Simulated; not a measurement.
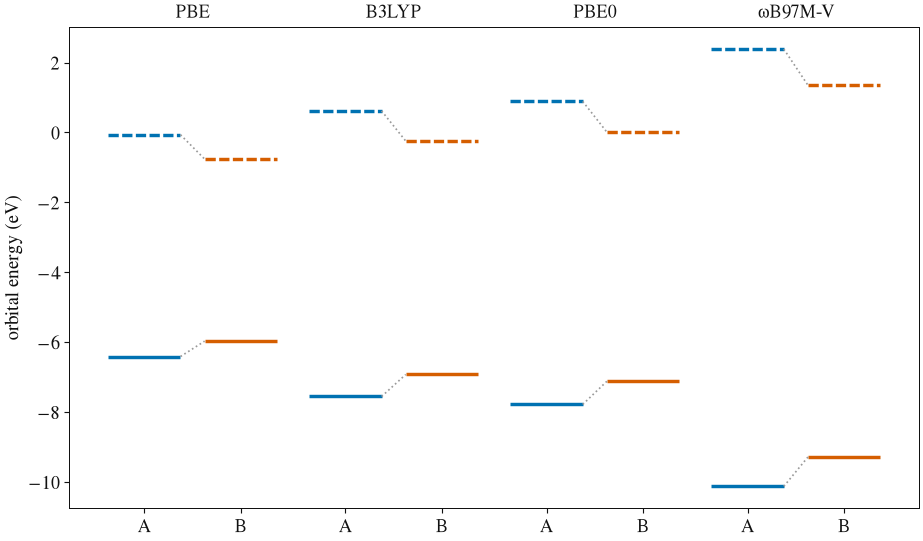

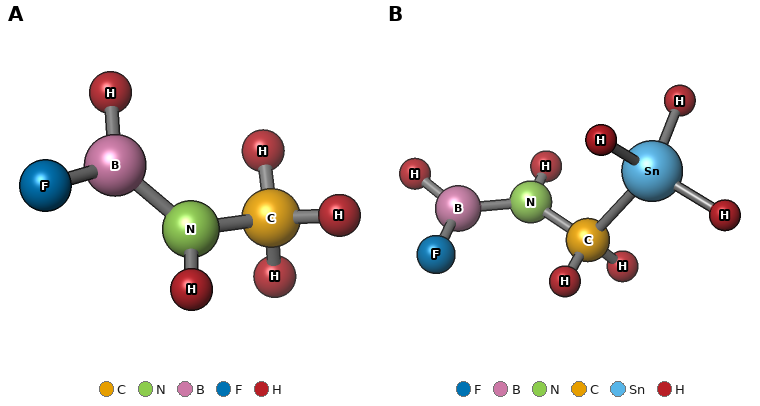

One change: A, CH₅BFN (SMILES CNBF), becomes B, CH₇BFNSn (SMILES FBN[CH2][SnH3]). H on C is replaced by SnH₃. HOMO (solid) and LUMO (dashed) computed in def2-TZVPP at PBE0-D4/def2-TZVP geometries, both minima by their frequencies, gas phase. Empty levels above zero depend strongly on the basis.

**What does the change do to HOMO and LUMO?**

PBE: the HOMO rises by 0.44 eV, the LUMO falls by 0.70 eV, and the separation goes from 6.35 to 5.21 eV. B3LYP: the HOMO rises by 0.63 eV, the LUMO falls by 0.86 eV, and the separation goes from 8.17 to 6.68 eV. PBE0: the HOMO rises by 0.66 eV, the LUMO falls by 0.88 eV, and the separation goes from 8.67 to 7.13 eV. ωB97M-V: the HOMO rises by 0.84 eV, the LUMO falls by 1.03 eV, and the separation goes from 12.51 to 10.64 eV.

**Do the functionals agree on the effect?**

They agree on the direction for both levels; the HOMO shift lies between 0.44 and 0.84 eV and the LUMO shift between −1.03 and −0.70 eV, while the separations themselves differ by up to 6.2 eV between functionals.

Note: core potentials past krypton; spin-orbit coupling is left out, and with Sn it can shift these values; one conformer of each flexible molecule.
